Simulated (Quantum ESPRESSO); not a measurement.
# SiO2 (Stishovite, P4_2/mnm): the Si K absorption edge, part 2 of 3

Aim: the near-edge shape at the Si K edge of SiO2 (Stishovite, P4_2/mnm), and what the core hole does to it.

Quantum ESPRESSO 7.5; X-ray absorption near-edge structure, plane-wave PAW PBE, one-electron final states by a Lanczos continued fraction.

So far. Step 2 (The field without a hole): The mesh shows a gap of 5.62 eV, so the hole is first treated in a charged cell, without the excited electron. Step 3 (Spectrum without a core hole, Si atom 1): Main maxima below 24 eV (height): 6.8 eV (1.92), 8.1 eV (2.14), 17.0 eV (0.67) and 19.8 eV (0.88). A K edge sees empty p states on the absorber.

### Step 6. The atom with a core hole

Level of this step: all-electron atom with a core hole and its PAW potential, PBE, scalar-relativistic (Quantum ESPRESSO).

The frozen core must hold the hole, so the absorber gets a data set of its own.

Input file Si.pbe-nl-kjpaw-1sch.ld1.in:

```
&input
   title='Si', zed=14., rel=1, iswitch=3, dft='PBE',
   config='1s1 2s2 2p6 3s2 3p3 3d-1'
/
&inputp
   file_pseudopw='Si.pbe-nl-kjpaw-1sch.UPF', author='',
   lpaw=.true.,
   pseudotype=3,
   lloc=2,
   which_augfun='PSQ',
   rmatch_augfun_nc=.true.,
   nlcc=.true.,
   new_core_ps=.true.,
   rcore=1.4,
   tm=.true.,
   zval=5,
   lgipaw_reconstruction=.true., use_paw_as_gipaw=.true.
/
5
3S  1  0  2.00  0.00  1.60  1.80  0.0
3S  1  0  0.00  6.00  1.60  1.80  0.0
3P  2  1  3.00  0.00  1.60  1.80  0.0
3P  2  1  0.00  6.00  1.60  1.80  0.0
3D  3  2  0.00  0.10  1.70  1.70  0.0
```

On the command line:

```
$ ld1.x < Si.pbe-nl-kjpaw-1sch.ld1.in > Si.pbe-nl-kjpaw-1sch.ld1.out
```

What it wrote:

```text
     [... banner and references ...]
PAW data will be used for GIPAW calculation
     --------------------------- All-electron run ----------------------------

     Si
     scalar relativistic calculation

     atomic number is 14.00
     dft =PBE   lsd =0 sic =0 latt =0  beta=0.20 tr2=1.0E-14
     Exchange-correlation= PBE
                           (   1   4   3   4   0   0   0)
     mesh =1141 r(mesh) = 100.57892 a.u. xmin = -7.00 dx = 0.01250
     1 Ry =  13.60569312 eV, c = 137.03599908

     n l     nl                  e(Ry)          e(Ha)          e(eV)
     1 0     1S 1( 1.00)      -141.6318       -70.8159     -1926.9989
     2 0     2S 1( 2.00)       -12.2002        -6.1001      -165.9918
     2 1     2P 1( 6.00)        -9.2040        -4.6020      -125.2271
[...]
final scf error:  5.6E-15 reached in  26 iterations

     Etot =    -443.570383 Ry,    -221.785191 Ha,   -6035.082506 eV

     Ekin =     444.221588 Ry,     222.110794 Ha,    6043.942600 eV
     Encl =   -1082.780618 Ry,    -541.390309 Ha,  -14731.980806 eV
     Eh   =     229.116508 Ry,     114.558254 Ha,    3117.288903 eV
     Exc  =     -34.127861 Ry,     -17.063930 Ha,    -464.333203 eV

     normalization and overlap integrals

     s(1S/1S) =  1.000000  <r> =   0.1089  <r2> =    0.0159  r(max) =   0.0714
     s(1S/2S) = -0.000849
     s(1S/3S) = -0.000249
     s(2S/2S) =  1.000000  <r> =   0.5352  <r2> =    0.3413  r(max) =   0.4321
     s(2S/3S) = -0.000131
     s(2P/2P) =  1.000000  <r> =   0.4869  <r2> =    0.2971  r(max) =   0.3582
     s(2P/3P) = -0.000092
     s(3S/3S) =  1.000000  <r> =   1.9395  <r2> =    4.3785  r(max) =   1.6055
     s(3P/3P) =  1.000000  <r> =   2.3597  <r2> =    6.7042  r(max) =   1.8193

[...]
final scf error:  5.6E-15 reached in  26 iterations

     Etot =    -443.570383 Ry,    -221.785191 Ha,   -6035.082506 eV

     Ekin =     444.221588 Ry,     222.110794 Ha,    6043.942600 eV
     Encl =   -1082.780618 Ry,    -541.390309 Ha,  -14731.980806 eV
     Eh   =     229.116508 Ry,     114.558254 Ha,    3117.288903 eV
     Exc  =     -34.127861 Ry,     -17.063930 Ha,    -464.333203 eV

     normalization and overlap integrals

     s(1S/1S) =  1.000000  <r> =   0.1089  <r2> =    0.0159  r(max) =   0.0714
     s(1S/2S) = -0.000849
     s(1S/3S) = -0.000249
     s(2S/2S) =  1.000000  <r> =   0.5352  <r2> =    0.3413  r(max) =   0.4321
     s(2S/3S) = -0.000131
     s(2P/2P) =  1.000000  <r> =   0.4869  <r2> =    0.2971  r(max) =   0.3582
     s(2P/3P) = -0.000092
     s(3S/3S) =  1.000000  <r> =   1.9395  <r2> =    4.3785  r(max) =   1.6055
     s(3P/3P) =  1.000000  <r> =   2.3597  <r2> =    6.7042  r(max) =   1.8193

     ------------------------ End of All-electron run ------------------------

     ---------------------- Testing the pseudopotential ----------------------

     Si
     scalar relativistic calculation

     atomic number is 14.00   valence charge is  5.00
     dft = SLA  PW   PBX  PBC   lsd =0 sic =0 latt =0  beta=0.20 tr2=1.0E-14
     mesh =1141 r(mesh) = 100.57892 xmin = -7.00 dx = 0.01250

     n l     nl             e AE (Ry)        e PS (Ry)    De AE-PS (Ry)
     1 0     3S   1( 2.00)       -0.98180       -0.98180        0.00000
     2 1     3P   1( 3.00)       -0.41291       -0.41292        0.00000

     eps = 4.0E-15  iter =  3

     Etot =    -443.570383 Ry,    -221.785191 Ha,   -6035.082506 eV
     Etotps =   -43.211068 Ry,     -21.605534 Ha,    -587.916533 eV

     Ekin =      16.785894 Ry,       8.392947 Ha,     228.383721 eV
     Encl =     -36.253248 Ry,     -18.126624 Ha,    -493.250568 eV
     Ehrt =      10.384145 Ry,       5.192073 Ha,     141.283495 eV
     Ecxc =     -34.127859 Ry,     -17.063930 Ha,    -464.333180 eV
     (Ecc =      -1.370119 Ry,      -0.685059 Ha,     -18.641412 eV)

     ---------------------- End of pseudopotential test ----------------------
```

Run time: 0.64 s. Hardware: 1 MPI rank of Arm Neoverse V2, shared host; peak memory 0.12 GiB.

Removing the core electron and adding it to the valence shell costs the free atom 1851.8 eV.

### Step 7. Supercell with FCH, Si atom 1

The holes are 5.0 Å apart. The excited electron is left out and a uniform background balances the charge.

Input file scf.in:

```
&control
   calculation='scf', prefix='x', pseudo_dir='../pp', outdir='tmp', tprnfor=.true.
/
&system
   ibrav=0, nat=12, ntyp=3, nbnd=36
   ecutwfc=47, ecutrho=360
   occupations='fixed'
   tot_charge=1
/
&electrons
   conv_thr=1.2e-07, electron_maxstep=120
   mixing_beta=0.5
/
ATOMIC_SPECIES
Sih 1.0 Si.pbe-nl-kjpaw-1sch.UPF
Si 1.0 Si.pbe-nl-kjpaw.UPF
O 1.0 O.pbe-n-kjpaw.UPF
CELL_PARAMETERS angstrom
  4.17730000 0.00000000 2.66520000
  0.00000000 4.17730000 2.66520000
  0.00000000 -4.17730000 2.66520000
ATOMIC_POSITIONS crystal
Sih  0.50000000 0.25000000 0.75000000
Si   0.50000000 0.75000000 0.25000000
Si   0.00000000 0.00000000 0.00000000
Si   0.00000000 0.50000000 0.50000000
O    0.80590000 0.94410000 0.75000000
O    0.80590000 0.44410000 0.25000000
O    0.69410000 0.00000000 0.30590000
O    0.69410000 0.50000000 0.80590000
O    0.19410000 0.55590000 0.75000000
O    0.19410000 0.05590000 0.25000000
O    0.30590000 0.00000000 0.69410000
O    0.30590000 0.50000000 0.19410000
K_POINTS automatic
5 5 5 0 0 0
```

On the command line:

```
$ OMP_NUM_THREADS=1 mpirun --oversubscribe --bind-to none -np 8 pw.x -nk 8 -in scf.in > scf.out
```

What it wrote:

```text
     [... banner and references ...]
[banner, memory and clock lines left out]
using ibrav=0 with symmetry is DISCOURAGED, use correct ibrav instead

     G-vector sticks info

     bravais-lattice index     =            0
     lattice parameter (alat)  =       9.3638  a.u.
     unit-cell volume          =     627.6936 (a.u.)^3
     number of atoms/cell      =           12
     number of atomic types    =            3
     number of electrons       =        64.00
     number of Kohn-Sham states=           36
     kinetic-energy cutoff     =      47.0000  Ry
     charge density cutoff     =     360.0000  Ry
     scf convergence threshold =      1.2E-07
     mixing beta               =       0.5000
     number of iterations used =            8  plain     mixing
     Exchange-correlation= SLA  PW   PBX  PBC
                           (   1   4   3   4   0   0   0)

     celldm(1)=   9.363803  celldm(2)=   0.000000  celldm(3)=   0.000000
     celldm(4)=   0.000000  celldm(5)=   0.000000  celldm(6)=   0.000000

     crystal axes: (cart. coord. in units of alat)
               a(1) = (   0.843029   0.000000   0.537869 )
               a(2) = (   0.000000   0.843029   0.537869 )
               a(3) = (   0.000000  -0.843029   0.537869 )

     reciprocal axes: (cart. coord. in units 2 pi/alat)
               b(1) = (  1.186199  0.000000 -0.000000 )
               b(2) = ( -0.593100  0.593100  0.929595 )
               b(3) = ( -0.593100 -0.593100  0.929595 )

     PseudoPot. #1 for Si:     Pseudo is Projector augmented-wave + core cor, Zval =  5.0

     PseudoPot. #2 for Si:     Pseudo is Projector augmented-wave + core cor, Zval =  4.0

     ../pp/O.pbe-n-kjpaw.UPF
[...]
Davidson diagonalization with overlap
     ethr =  2.14E-09,  avg # of iterations = 12.1

     total energy              =    -518.92057667 Ry
     estimated scf accuracy    <       0.00000515 Ry

     iteration # 12     ecut=    47.00 Ry     beta= 0.50
     Davidson diagonalization with overlap
     ethr =  2.14E-09,  avg # of iterations =  5.1

     End of self-consistent calculation

          k = 0.0000 0.0000 0.0000 (  3411 PWs)   bands (ev):

   -12.2107  -9.3278  -8.8253  -8.6293  -8.4968  -8.1124  -7.9387  -7.3302
    -1.7183  -0.1907   0.0678   1.8778   2.6448   3.5149   4.1747   4.5058
     4.9224   5.1757   5.8838   5.9191   6.0929   6.1344   7.1765   7.7004
     8.0406   8.6917   8.8752   8.9720   9.2296   9.7172   9.9169  10.7180
    13.9702  17.1457  17.3829  17.4178

     [... bands of 26 further k-points ...]

     highest occupied, lowest unoccupied level (ev):    10.7180   13.9702

!    total energy              =    -518.92057760 Ry
     total all-electron energy =     -3390.092609 Ry
     estimated scf accuracy    <       0.00000008 Ry

     The total energy is the sum of the following terms:
     one-electron contribution =     -22.90242737 Ry
     hartree contribution      =      63.02115231 Ry
     xc contribution           =     -80.58002850 Ry
     ewald contribution        =    -262.12526110 Ry
     one-center paw contrib.   =    -216.33401294 Ry

     convergence has been achieved in  12 iterations

     Forces acting on atoms (cartesian axes, Ry/au):

     atom    1 type  1   force =     0.00000000    0.00000000   -0.00000000
     atom    2 type  2   force =    -0.00000000    0.00000000    0.00000000
     atom    3 type  2   force =    -0.00000000    0.00000000    0.06812196
[...]
atom   11 type  3   force =     0.03134748    0.03134748    0.05355360
     atom   12 type  3   force =     0.03134748    0.03134748   -0.05355360

     Total force =     0.180399     Total SCF correction =     0.000769

     XML data file, charge density, pseudopotentials, collected wavefunctions
```

It took 26 s on 8 MPI ranks; peak memory 0.12 GiB; 3.4 min of CPU time.

Energy with the hole: -46124.560 eV, cores included.

### Step 8. Spectrum with FCH, Si atom 1

The Lanczos recursion gives the spectrum without computing empty bands; each polarisation needs a run of its own on the full k mesh. xe0 is set between filled and empty states, and states below it are cut. The file of filecore holds the core orbital, taken from the hole-free data set.

Input file xspectra.in:

```
&input_xspectra
   calculation='xanes_dipole', edge='K'
   prefix='x', outdir='tmp', xiabs=1, xe0=12.3441
   xonly_plot=.false., x_save_file='xanes.sav'
   xniter=3000, xcheck_conv=20, xerror=0.005
   xcoordcrys=.false., xepsilon(1)=1, xepsilon(2)=0, xepsilon(3)=0
/
&plot
   xnepoint=413, xemin=-10, xemax=45, terminator=.true., cut_occ_states=.true.
   xgamma=0.4
/
&pseudos
   filecore='../Si.wfc'
/
&cut_occ
   cut_desmooth=0.1, cut_stepl=0.05, cut_stepu=0.05, cut_ierror=1e-5
/
6 6 6 0 0 0
```

xspectra_1.in, as its differences from xspectra.in of step 8:

```diff
@@ -5,3 +5,3 @@
    xniter=3000, xcheck_conv=20, xerror=0.005
-   xcoordcrys=.false., xepsilon(1)=1, xepsilon(2)=0, xepsilon(3)=0
+   xcoordcrys=.false., xepsilon(1)=0, xepsilon(2)=0, xepsilon(3)=1
 /
```

On the command line:

```
$ OMP_NUM_THREADS=1 mpirun --oversubscribe --bind-to none -np 8 xspectra.x -nk 8 -in xspectra.in > xspectra.out
```

What it wrote:

```text
     [... banner and references ...]
Reading input_file

     calculation: xanes_dipole

     xepsilon  [cartesian coordinates]:   1.000000   0.000000   0.000000

     xonly_plot: FALSE
        => complete calculation: Lanczos + spectrum plot

     filecore (core-wavefunction file): ../Si.wfc

     main plot parameters:
        cut_occ_states: TRUE
        gamma_mode:  constant
        -> using xgamma [eV]:  0.40
        xemin [eV]: -10.00
        xemax [eV]:  45.00
        xnepoint:  413
        xe0 [eV]:  12.344100 (energy zero read in input file)

     WARNING: variable ef_r is obsolete

                      Reading SCF save directory: x.save

     tmp/x.save/

     Exchange-correlation= PBE
                           (   1   4   3   4   0   0   0)

     G-vector sticks info

                           Getting the Fermi energy

     From SCF save directory:
        ehomo [eV]:   10.7180 (highest occupied level)
        elumo [eV]:   13.9702 (lowest occupied level)
        ef    [eV]:   10.7180

     -> ef (in eV) will be written in x_save_file

                           Energy zero of the spectrum

     -> ef will NOT be used as energy zero of the spectrum
       (because xe0 read in input file)

     G-vector sticks info

     bravais-lattice index     =            0
     lattice parameter (alat)  =       9.3638  a.u.
     unit-cell volume          =     627.6936 (a.u.)^3
     number of atoms/cell      =           12
     number of atomic types    =            3
     number of electrons       =        64.00
     number of Kohn-Sham states=           36
     kinetic-energy cutoff     =      47.0000  Ry
     charge density cutoff     =     360.0000  Ry
     Exchange-correlation= PBE
                           (   1   4   3   4   0   0   0)

     celldm(1)=   9.363803  celldm(2)=   0.000000  celldm(3)=   0.000000
     celldm(4)=   0.000000  celldm(5)=   0.000000  celldm(6)=   0.000000

     crystal axes: (cart. coord. in units of alat)
               a(1) = (   0.843029   0.000000   0.537869 )
               a(2) = (   0.000000   0.843029   0.537869 )
               a(3) = (   0.000000  -0.843029   0.537869 )

     reciprocal axes: (cart. coord. in units 2 pi/alat)
               b(1) = (  1.186199  0.000000 -0.000000 )
               b(2) = ( -0.593100  0.593100  0.929595 )
               b(3) = ( -0.593100 -0.593100  0.929595 )

     PseudoPot. #1 for Si:     Pseudo is Projector augmented-wave + core cor, Zval =  5.0

     PseudoPot. #2 for Si:     Pseudo is Projector augmented-wave + core cor, Zval =  4.0

     ../pp/O.pbe-n-kjpaw.UPF
     Pseudo is Projector augmented-wave + core cor, Zval =  6.0
     Shape of augmentation charge: PSQ
     Using radial grid of 1095 points,  4 beta functions with:
                l(1) =   0
                l(2) =   0
                l(3) =   1
                l(4) =   1
     Q(r) pseudized with 0 coefficients

     atomic species   valence    mass     pseudopotential
     Sih               5.00     1.00000     Si( 1.00)
     Si                4.00     1.00000     Si( 1.00)
     O                 6.00     1.00000     O ( 1.00)

      8 Sym. Ops., with inversion, found

   Cartesian axes

     site n.     atom                  positions (alat units)
         1        Sih    tau(   1) = (   0.4215143  -0.4215143   0.8068033  )
         2        Si     tau(   2) = (   0.4215143   0.4215143   0.8068033  )
         3        Si     tau(   3) = (   0.0000000   0.0000000   0.0000000  )
         4        Si     tau(   4) = (   0.0000000   0.0000000   0.5378689  )
         5        O      tau(   5) = (   0.6793967   0.1636318   1.3446722  )
         6        O      tau(   6) = (   0.6793967   0.1636318   0.8068033  )
         7        O      tau(   7) = (   0.5851461  -0.2578824   0.5378689  )
         8        O      tau(   8) = (   0.5851461  -0.2578824   1.0757377  )
         9        O      tau(   9) = (   0.1636318  -0.1636318   0.8068033  )
        10        O      tau(  10) = (   0.1636318  -0.1636318   0.2689344  )
        11        O      tau(  11) = (   0.2578824  -0.5851461   0.5378689  )
        12        O      tau(  12) = (   0.2578824   0.2578824   0.5378689  )

     number of k points=   216

     Number of k-points >= 100: set verbosity='high' to print them.

     Dense  grid:    72539 G-vectors     FFT dimensions: (  60,  60,  60)

     Smooth grid:    27345 G-vectors     FFT dimensions: (  45,  48,  48)

     The potential is recalculated from file :
     tmp/x.save/charge-density

     Starting wfcs are   48 atomic wfcs
     Checking if some PAW data can be deallocated...

               Reading core wavefunction file for the absorbing atom

     ../Si.wfc successfully read

                              Attributing the PAW radii
                     for the absorbing atom [units: Bohr radius]

        PAW proj 1: r_paw(l= 0)= 2.70  (1.5*r_cut)
        PAW proj 2: r_paw(l= 0)= 2.70  (1.5*r_cut)
        PAW proj 3: r_paw(l= 1)= 2.70  (1.5*r_cut)
        PAW proj 4: r_paw(l= 1)= 2.70  (1.5*r_cut)

        NB: The calculation will not necessary use all these r_paw values.
            - For a edge in the electric-dipole approximation,
              only the r_paw(l=1) values are used.
            - For a K edge in the electric-quadrupole approximation,
              only the r_paw(l=2) values are used.

            - For a L2 or L3 edge in the electric-quadrupole approximation,

              all projectors (s, p and d) are used.

                          Starting XANES calculation
                     in the electric dipole approximation

     Method of calculation based on the Lanczos recursion algorithm
        - STEP 1: Construction of a kpoint-dependent Lanczos basis,
          in which the Hamiltonian is tridiagonal (each 'iter'
          corresponds to the calculation of one more Lanczos vector)
        - STEP 2: Calculation of the cross-section as a continued fraction
          averaged over the k-points.

     ... Begin STEP 1 ...

        Radial transition matrix element(s) used in the calculation of the
        initial vector of the Lanczos basis (|tilde{phi}_abs> normalized)
        | For PAW proj. (l=1) #1: radial matrix element =   0.023507473
        | For PAW proj. (l=1) #2: radial matrix element =   0.035418602

NB: the    27 k-point are not all listed below because npool=  8
        |-------------------------------------------------------------
        ! k-point #     1:  ( 0.0000,  0.0000,  0.0000),  0.0093,   1
        |-------------------------------------------------------------
 okvan= T
        |   Norm of the initial Lanczos vector: 0.27427697E-01
        |   Estimated error at iter     20:   1.00847944
        |   Estimated error at iter     40:   0.43243826
        |   Estimated error at iter     60:   0.29746436
        |   Estimated error at iter     80:   0.30014965
        |   Estimated error at iter    100:   0.26407388
[...]
!   => CONVERGED at iter    200 with error=  0.00140938
        |-------------------------------------------------------------
        ! k-point #     2:  (-0.0988, -0.0988,  0.1549),  0.0093,   1
        |-------------------------------------------------------------
 okvan= T
        |   Norm of the initial Lanczos vector: 0.27427707E-01
[...]
!   => CONVERGED at iter    400 with error=  0.00392640
        |-------------------------------------------------------------
     [... 24 further k-points ...]
        ! k-point #    27:  (-0.5931,  0.1977,  0.9296),  0.0093,   1
        |-------------------------------------------------------------
 okvan= T
        |   Norm of the initial Lanczos vector: 0.27427731E-01
[...]
|   Estimated error at iter    280:   0.02399906
        |   Estimated error at iter    300:   0.01016028
        |   Estimated error at iter    320:   0.00807412
        !   => CONVERGED at iter    340 with error=  0.00262201

     Results of STEP 1 successfully written in x_save_file
     x_save_file name:
     ->  xanes.sav
     x_save_file version:  2

     ... End STEP 1 ...

     ... Begin STEP 2 ...

     The spectrum is calculated using the following parameters:
        xe0 [eV]:   12.3441
        the occupied states are elimintate from the spectrum
        xemin [eV]: -10.00
        xemax [eV]:  45.00
        xnepoint:  413
        constant broadening parameter [eV]:    0.400
        Core level energy [eV]:  -1839.
         (from electron binding energy of neutral atoms in X-ray data booklet)

     Cross-section successfully written in xanes.dat

     ... End STEP 2 ...

                                END JOB XSpectra
```

The job ended after 71 s (8 MPI ranks; peak memory 0.09 GiB; 9.5 min of CPU time).

The Si K spectrum, Si atom 1, full core hole (charged cell) (energy from the lowest empty level; intensity scaled to a mean of 1 over the first 20 eV; the points at xe0, where the cut of filled states can leave a spike, are interpolated; polarised curves are means over the symmetry-equivalent atoms):

| E (eV) | isotropic | ε ⊥ c | ε ∥ c |
| --- | --- | --- | --- |
| -2.0 | 0.04 | 0.05 | 0.04 |
| -0.5 | 0.07 | 0.08 | 0.06 |
| 1.0 | 0.17 | 0.21 | 0.11 |
| 2.5 | 0.40 | 0.47 | 0.26 |
| 4.0 | 2.69 | 3.16 | 1.75 |
| 5.5 | 3.91 | 4.62 | 2.48 |
| 7.0 | 1.90 | 0.97 | 3.76 |
| 8.5 | 1.08 | 0.70 | 1.85 |
| 10.0 | 0.90 | 0.87 | 0.96 |
| 11.5 | 0.69 | 0.56 | 0.96 |
| 13.0 | 0.42 | 0.35 | 0.55 |
| 14.5 | 0.43 | 0.38 | 0.54 |
| 16.0 | 0.41 | 0.35 | 0.51 |
| 17.5 | 0.34 | 0.37 | 0.27 |
| 19.0 | 0.45 | 0.53 | 0.29 |
| 20.5 | 0.47 | 0.53 | 0.33 |
| 22.0 | 0.52 | 0.54 | 0.47 |
| 23.5 | 0.44 | 0.48 | 0.36 |
| 25.0 | 0.50 | 0.47 | 0.54 |
| 26.5 | 0.53 | 0.56 | 0.45 |
| 28.0 | 0.38 | 0.41 | 0.32 |
| 29.5 | 0.46 | 0.40 | 0.57 |
| 31.0 | 0.45 | 0.48 | 0.39 |

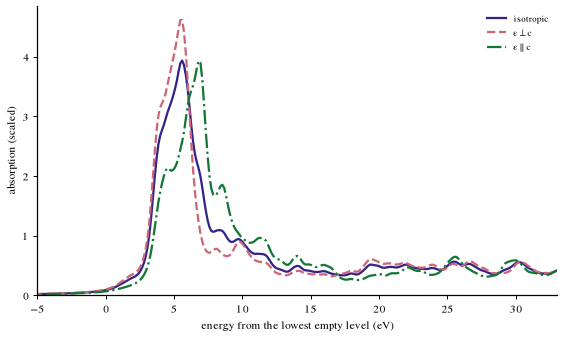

The Si K edge, Si atom 1, full core hole (charged cell): main maxima at 5.6, 14.0 and 19.5 eV.

Main maxima below 24 eV (height): 5.6 eV (3.94), 14.0 eV (0.49) and 19.5 eV (0.52). 

The hole costs E(hole) − E(ground) = 1842.59 eV, and the lowest empty level of the hole cell lies at 13.97 eV, which puts the zero at 1856.56 eV. One term is added: -14.97 eV, since the hole is spin-paired here and a spin-polarised one costs that much less in the free atom (computed apart). The photon energy is then 1841.59 eV. The tabulated edge of the element is 1839 eV. The functional and the charged cell's background leave an error of a few eV in such absolute values.

(Part 2 of 3 ends here.)

[Banner, clock and machine lines of the logs are left out without a mark of their own.]

[Logs are printed without paths, hosts, clocks, repeated set-up lines and the standing remarks that a program may print on its own settings, such as how far it seeks lower states.]

[Hosts, paths, dates, database ids (printed as entryN), source tags and the programs' standing remarks are cut or masked in the printed files.]

[Lists of maxima count a maximum above −3 eV only where it reaches 4 % of the highest in the window and stands out from its surroundings by 2 % of it (1.5 % where it reaches 55 %); shoulders and weaker maxima are passed over, and of the rest the first, up to two pre-edge ones and the few strongest are named.]
